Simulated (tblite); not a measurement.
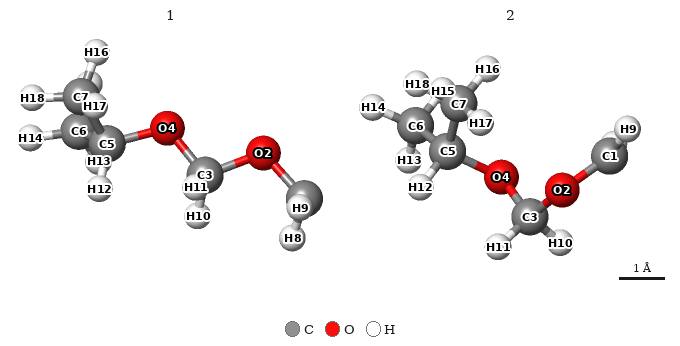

Two geometries of C5H11O2 (multiplicity 2), drawn at one scale. One is the start of a relaxation, the other its converged end. The picture is a ball-and-stick view, seen from a free direction.

All numbers below come from tblite, GFN2-xTB geometry optimisation, gas phase. 

Question: Which of the two is the end point?

Answer: Structure 2 is the relaxed one. The energy falls by 133.1 kJ/mol in 194 geometry steps. The atom that moves furthest after the best rigid fit is H8 (2.15 Å). Largest moves by element: H 2.15 Å, O 1.68 Å, C 1.30 Å. Near-neighbour distances that change, for instance: C1–O2 1.424 → 1.367 Å, C1–H9 1.116 → 1.071 Å, O4–C5 1.399 → 1.428 Å, C6–H15 1.114 → 1.087 Å. Among the angles between lasting bonds that change: O2–C1–H8 106.2° → 118.8°, H8–C1–H9 111.9° → 122.1°, O2–C3–O4 105.6° → 114.6°. Groups turn about O2–C3 by about 115°, C3–O4 by about 100°, O4–C5 by about 45°.

The GFN2-xTB geometry optimisation behind this (18 atoms in its input) took 1.1 s on one thread of Arm Neoverse V1, with a peak memory of 0.18 GiB. The host was shared with other jobs, which can slow a run.
